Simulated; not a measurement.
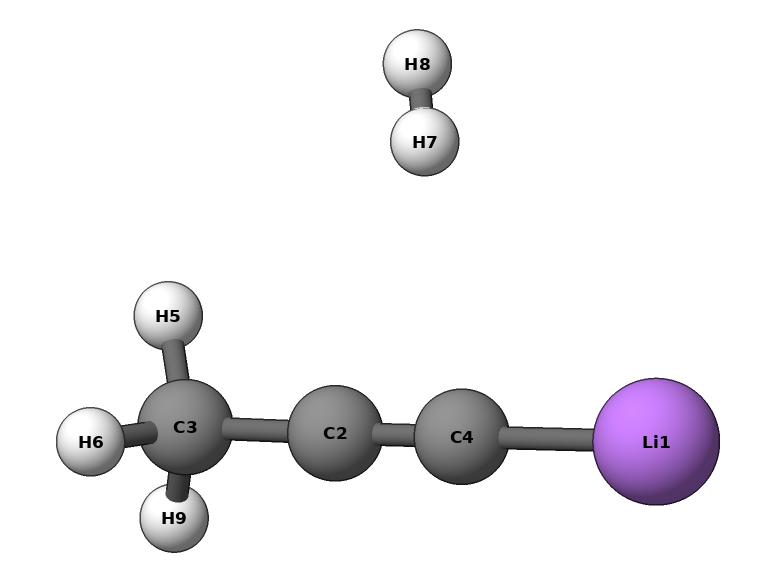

The questions are on Mulliken charges. The computed structure is the end point of a PBE0-D4/def2-TZVP optimisation. No frequency run is at hand to confirm it as a minimum. Method: RKS PBE0-D4/def2-TZVP.

Give the Mulliken charges atom by atom.

| atom | value (e) |
| --- | --- |
| Li1 | 0.82 |
| C2 | −0.39 |
| C3 | −0.44 |
| C4 | −0.39 |
| H5 | 0.13 |
| H6 | 0.14 |
| H7 | 0.02 |
| H8 | −0.04 |
| H9 | 0.14 |

Mulliken values depend strongly on the basis set and can even reverse the polarity of a bond.

Run time: the PBE0-D4/def2-TZVP run behind this (9 atoms in its input) took 39 s of wall time on 2 threads of Arm Neoverse V1. The host was shared, so the time is rough. The program was a development build.
